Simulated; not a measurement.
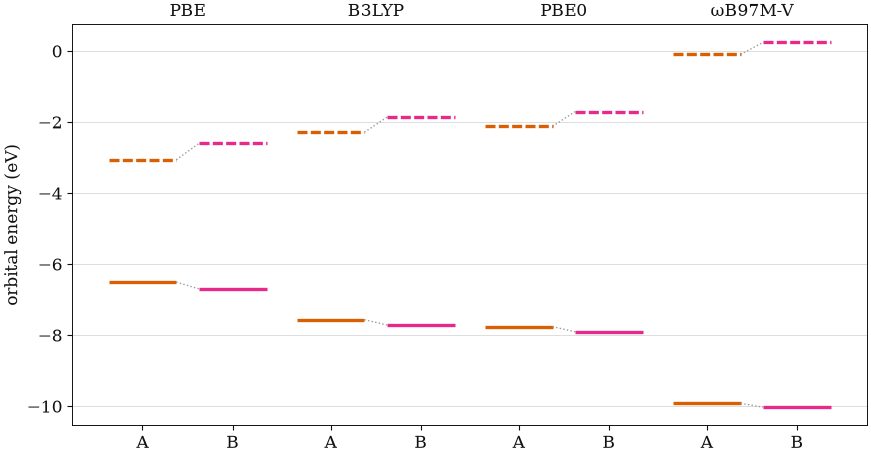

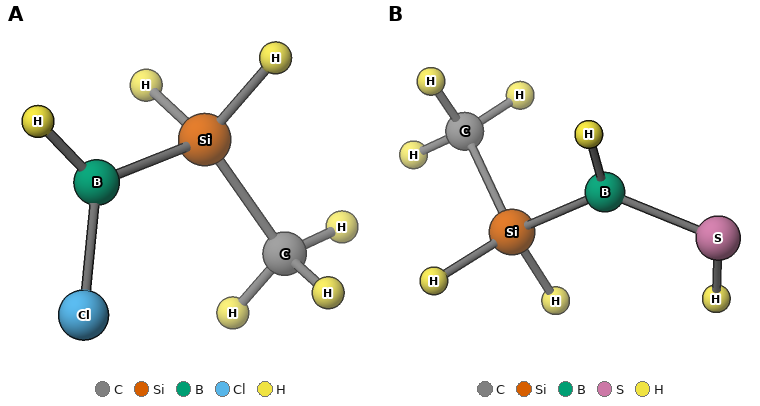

One change: A, CH₆BClSi (SMILES C[SiH2]BCl), becomes B, CH₇BSSi (SMILES C[SiH2]BS). Cl on B is replaced by SH. HOMO (solid) and LUMO (dashed) computed in def2-TZVPP at PBE0-D4/def2-TZVP geometries, both minima by their frequencies, gas phase. Empty levels above zero depend strongly on the basis.

**What does the change do to HOMO and LUMO?**

PBE: the HOMO falls by 0.19 eV, the LUMO rises by 0.46 eV, and the separation goes from 3.44 to 4.09 eV. B3LYP: the HOMO falls by 0.15 eV, the LUMO rises by 0.43 eV, and the separation goes from 5.28 to 5.85 eV. PBE0: the HOMO falls by 0.14 eV, the LUMO rises by 0.41 eV, and the separation goes from 5.64 to 6.20 eV. ωB97M-V: the HOMO falls by 0.11 eV, the LUMO rises by 0.35 eV, and the separation goes from 9.82 to 10.28 eV.

**Do the functionals agree on the effect?**

They agree on the direction for both levels; the HOMO shift lies between −0.19 and −0.11 eV and the LUMO shift between 0.35 and 0.46 eV, while the separations themselves differ by up to 6.4 eV between functionals.

Note: one conformer of each flexible molecule.
